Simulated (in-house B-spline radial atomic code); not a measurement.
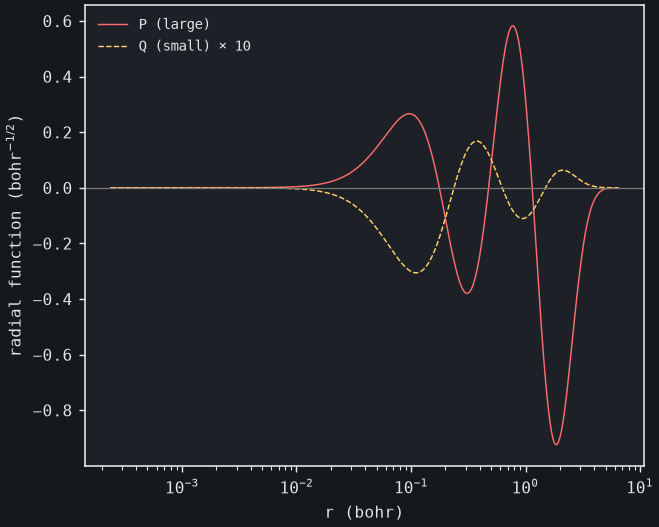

System: the Po¹⁴⁺ ion, configuration [Xe] 4f14 5d1 6d1 (5d3/2: 1, 6d5/2: 1). Level of theory: Dirac-Hartree-Fock, average of configuration, Fermi nucleus, basis-set limit. Computed with an in-house B-spline radial code.

```
Z = 84
electrons = 70.0
configuration = 1s2 2s2 2p6 3s2 3p6 3d10 4s2 4p6 4d10 4f14 5s2 5p6 5d-1 6d+1
hamiltonian = dirac
method = hf
spin_polarised = False
nucleus = fermi
rms_radius = 5.5628
mass_number = 209
atomic_mass = 208.982430361
speed_of_light = 137.035999084
```

The plot shows the large and small radial components of one occupied spinor.

**Which spinor (n, l, j) is it?**

It is 6d5/2. The spinor has κ = −3: the large component has l = 2 and 3 radial nodes (r = 0.177, 0.476 and 1.14 bohr), the small one has l = 3. The small component carries 0.023 % of the norm; ⟨r⟩ = 1.85 bohr and the eigenvalue is −154.1 eV. The nodes of P give n − l − 1 and its extent picks the shell; Q has as many nodes as P for κ < 0 and one more for κ > 0.

The run behind this took 1.1 s on one thread (processor not recorded).
